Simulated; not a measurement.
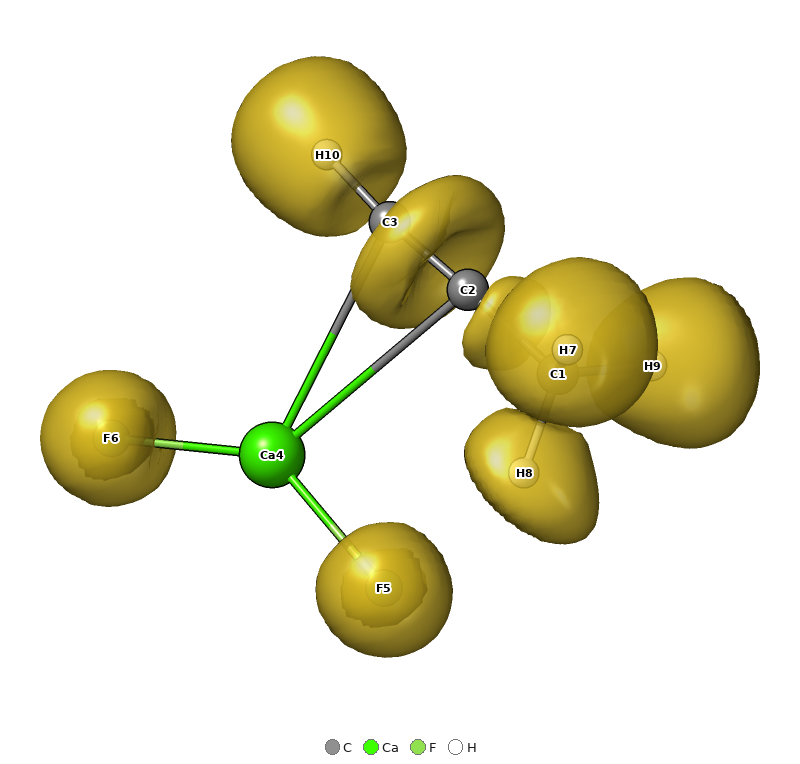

*C3H4CaF2. Isosurface of the ELF at 0.8 (yellow), seen at a tilt. Core shells and regions of very low density are left out.*

Geometry: r2SCAN-D4/def2-SVP.

Computed with isolated molecule in a Gaussian basis; Kohn-Sham density functional theory, functional PBE0.

```xyz
10

C    -1.0678    1.3297    0.2100
C    -0.0659    0.4093   -0.2973
C     0.7467   -0.3872   -0.7430
Ca   -1.5635   -1.5491   -1.7906
F    -3.1105   -0.4042   -1.1917
F    -1.1849   -3.1884   -2.8406
H    -0.8771    2.3474   -0.1649
H    -2.0693    0.9965   -0.1286
H    -1.0449    1.3512    1.3108
H     1.5393   -1.0320   -1.0875
```

Q: What do the ELF domains correspond to?

A: The surface consists of two regions between bonded C–C atoms (shared pairs), four regions around hydrogen nuclei and two regions wrapped around F (the valence shell of each). Profiles from the grid: C–C (1.22 Å): the ELF peaks at about 0.80 between the atoms; a multiple bond. Ca–F (1.98 Å): the ELF peaks at about 0.85 in the valence shell of F, 0.5 Å from its nucleus, and drops to about 0.15 between the two atoms: a closed-shell, largely ionic contact.

The run behind this (10 atoms in its input) took 6.9 s on 2 threads of Arm Neoverse V1. Launch command: `dft run input.yaml --threads 2 --pin off --max-ram 4350MiB --events-out events.jsonl --progress --plain --runs-dir runs`. The host was shared, so the time is rough. The program was a development build.
